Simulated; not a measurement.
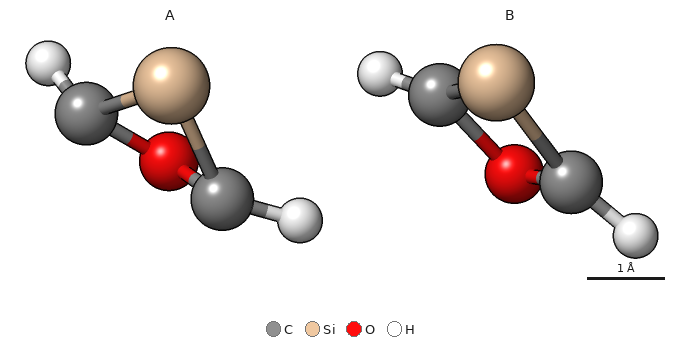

Two geometries of C2H2OSi, drawn at one scale. One is the start of a relaxation, the other its converged end. A ball-and-stick model, seen from a free direction.

These are results of RKS PBE0-D4/def2-TZVP, not measurements. (force threshold 0.005 eV/Å; at most 200 steps)

> Which geometry has the lower energy?

Structure B is the relaxed one. The atom that moves furthest after the best rigid fit is a C atom (0.30 Å). By element the largest moves are C 0.30 Å, Si 0.26 Å, H 0.21 Å, O 0.20 Å. Among the contacts that change: O–Si 2.239 → 2.568 Å, C–O 1.355 → 1.567 Å, C–Si 1.883 → 2.054 Å, C–Si 1.881 → 1.768 Å. Among the angles between lasting bonds that change: Si–C–H 131.6° → 149.4°, Si–C–H 131.1° → 147.3°, Si–C–O 85.9° → 100.5°. After 25 accepted moves (29 points after the start) the energy has fallen by 15.4 kcal/mol. The largest force component goes from 0.99 to 0.0034 eV/Å. The line search rejected the trial steps at points 5, 10, 19, 28 of the run, counted from 0. The run took 76 s on 2 threads of Arm Neoverse V1, on a shared host.
